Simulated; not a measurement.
# Electronic density of states of liquid Al at 1300 K

Liquid Al at 1300 K. The cell, 112 atoms, is a snapshot of molecular dynamics with a classical force field. Computed with PBE (a plane-wave cutoff of 420 eV and 2 × 2 × 2 k-points). The curves show what each shell contributes.

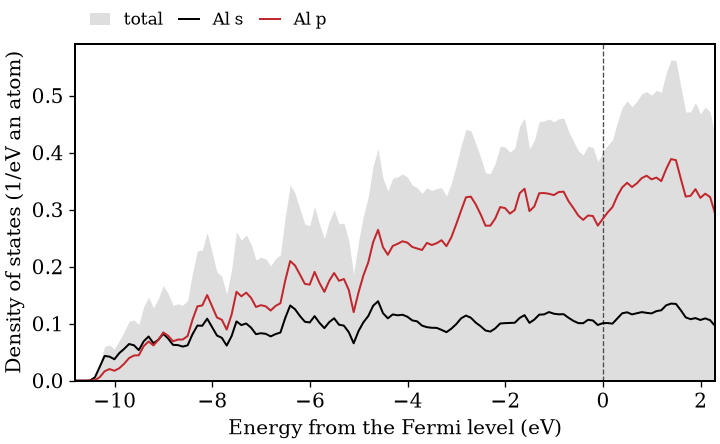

There is no gap: within half an eV of the Fermi level the cell has 0.42 states per eV and atom on average, mostly Al p (about 75 %), then Al s (25 %).

Cost of the run (SCF and DOS, PBE, Al, 112 atoms, k-mesh 2×2×2, cutoff 420 eV): 2.3 min of wall time on 4 threads of Intel Xeon Platinum 8488C (Sapphire Rapids), shared host.
